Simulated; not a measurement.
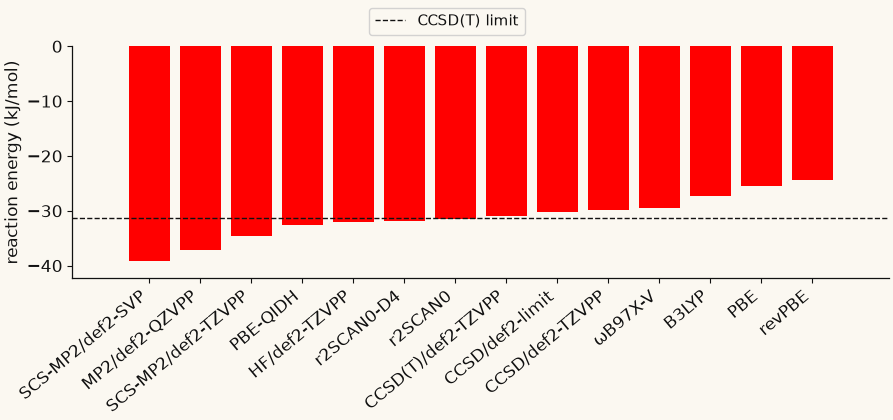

Electronic reaction energy of BSiN₂H₇ (NB[SiH2]N) + PH₃S (PS) → BPNH₅S (NBPS) + SiNH₅ (N[SiH3]) (SMILES in brackets) at several levels (functionals in def2-TZVPP unless a basis is named), isolated molecules at PBE0-D4 triple-zeta geometries, minima by their frequencies, no zero-point or thermal terms. The line is frozen-core CCSD(T) at the basis limit (MP2 extrapolated from triple and quadruple zeta, plus CCSD(T) less MP2 in a smaller set). PBE-QIDH holds a correlation term that converges slowly with the basis, so part of the distance to the limit is basis error. No dispersion term is added to PBE-QIDH, r2SCAN0, B3LYP, PBE and revPBE. The distance of SCS-MP2/def2-SVP, MP2/def2-QZVPP, SCS-MP2/def2-TZVPP, CCSD(T)/def2-TZVPP and CCSD/def2-TZVPP to the limit includes basis error.

**What range do the values span, the line included?**

From −39.2 kJ/mol (SCS-MP2/def2-SVP) to −24.4 kJ/mol (revPBE).

**Give the values.**

```csv
level,kJ/mol,less CCSD(T) limit
SCS-MP2/def2-SVP,−39.2,−7.8
MP2/def2-QZVPP,−37.2,−5.9
SCS-MP2/def2-TZVPP,−34.7,−3.3
PBE-QIDH,−32.7,−1.3
HF/def2-TZVPP,−32.0,−0.6
r2SCAN0-D4,−31.9,−0.5
r2SCAN0,−31.4,−0.1
CCSD(T)/def2-TZVPP,−30.9,0.5
CCSD/def2-limit,−30.3,1.1
CCSD/def2-TZVPP,−29.8,1.5
ωB97X-V,−29.5,1.8
B3LYP,−27.3,4.1
PBE,−25.5,5.8
revPBE,−24.4,6.9
CCSD(T) limit,−31.3,0.0
```

Note: one conformer of each flexible molecule.
